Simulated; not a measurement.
System: LaNbF₃.

```yaml
crystal:
  lattice:
    - [5.27700, 0.00000, 0.00000]
    - [-2.63850, 4.57002, 0.00000]
    - [0.00000, 0.00000, 6.99694]
  atoms:
    - { symbol: La, position: [0.33333, 0.66667, 0.75000] }
    - { symbol: La, position: [0.66667, 0.33333, 0.25000] }
    - { symbol: Nb, position: [0.00000, 0.00000, 0.25000] }
    - { symbol: Nb, position: [0.00000, 0.00000, 0.75000] }
    - { symbol: F, position: [0.72157, 0.00000, 0.00000] }
    - { symbol: F, position: [0.00000, 0.72157, 0.00000] }
    - { symbol: F, position: [0.27843, 0.27843, 0.00000] }
    - { symbol: F, position: [0.27843, 0.00000, 0.50000] }
    - { symbol: F, position: [0.00000, 0.27843, 0.50000] }
    - { symbol: F, position: [0.72157, 0.72157, 0.50000] }
```

Space group P6₃22; a generated structure, not necessarily the stable one; spin-polarised.

Theory: DFT PBE, scalar-relativistic, plane waves, PAW.

### Predict the valence pseudo-density, electron localisation function and spin density between the atoms.

Nb–F (2.28 Å): ρ at the midpoint is about 0.32 e/Å³; the ELF peaks at about 0.80 in the valence shell of F, 0.6 Å from its nucleus, and drops to about 0.05 between the two atoms; no localised pair shows between them.
La–F (2.60 Å): ρ is about 0.26 e/Å³ halfway, with its minimum of 0.22 e/Å³ about 1.4 Å from La; the ELF is about 0.10 at the midpoint (no localised pair shows between them).
The largest spin moments sit on Nb: +0.4 μB (×2) in one cell of 10 atoms, with smaller moments on La (up to +0.05 μB): parallel main moments (a ferromagnetic arrangement) in this solution. The cell of the calculation (10 atoms) carries 1.7 μB of net spin moment.

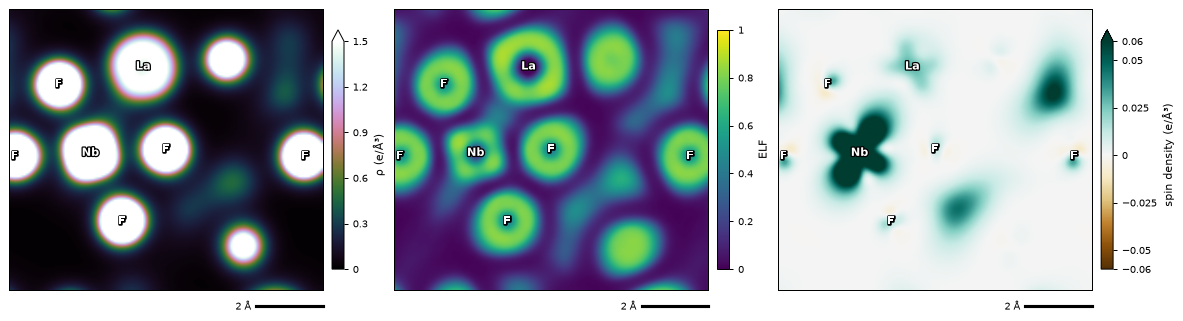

Computed valence pseudo-density, electron localisation function and spin density on the (111) plane of the conventional cell, in this order. Atoms just off the plane (F, 0.4 Å away) can leave unmarked features too.

The PBE cell relaxation behind this (10 atoms in its input) took 4.9 min on one thread of Intel Xeon Gold 6455B (Sapphire Rapids), with a peak memory of 0.72 GiB. Launch command: `dft run input.yaml --threads 1 --pin off --max-ram 2560MiB --backend cpu --events-out ev --progress --plain --runs-dir out`. The host was shared with other jobs. The program was a development build.
